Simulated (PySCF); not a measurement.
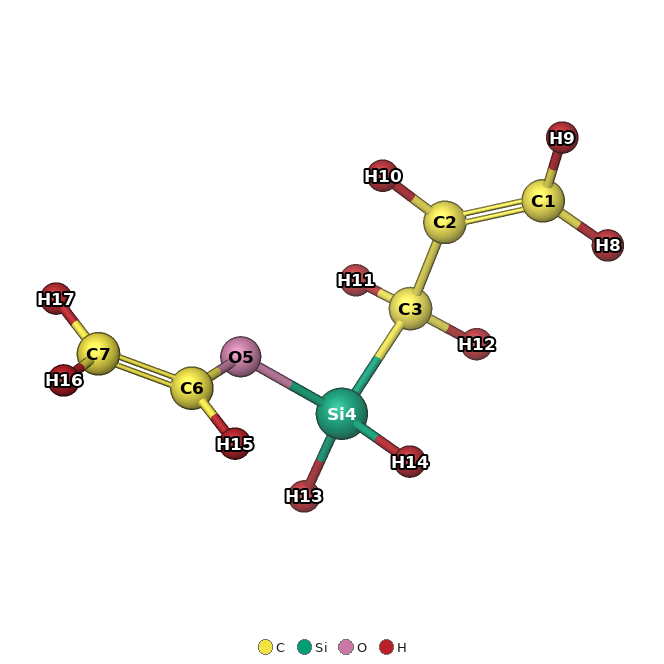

The computed structure is the end point of a PBE0-D3(BJ)/def2-SVP optimisation. No frequency run is at hand to confirm it as a minimum. Method: B3LYP/pcJ-1 indirect spin-spin coupling, non-relativistic, gas phase (PySCF 2.14.0). Isotopes: 13C, 1H, 17O, 29Si.

Give the spin–spin coupling constants of these pairs, with the number of bonds between them: Si4/H11, Si4/H12, Si4/C6, C1/Si4, Si4/H10, Si4/H15.

| pair | bonds apart | J (Hz) |
| --- | --- | --- |
| Si4, H11 | 2 | 14.2 |
| Si4, H12 | 2 | 1.7 |
| Si4, C6 | 2 | 2.2 |
| C1, Si4 | 3 | −6.6 |
| Si4, H10 | 3 | −3.0 |
| Si4, H15 | 3 | −4.6 |

Timing: the B3LYP/pcJ-1 indirect spin-spin coupling run behind this (17 atoms in its input) needed 98 s (wall time) on one thread of Arm Neoverse V1, with a peak memory of 1.3 GiB. The host was shared with other jobs.
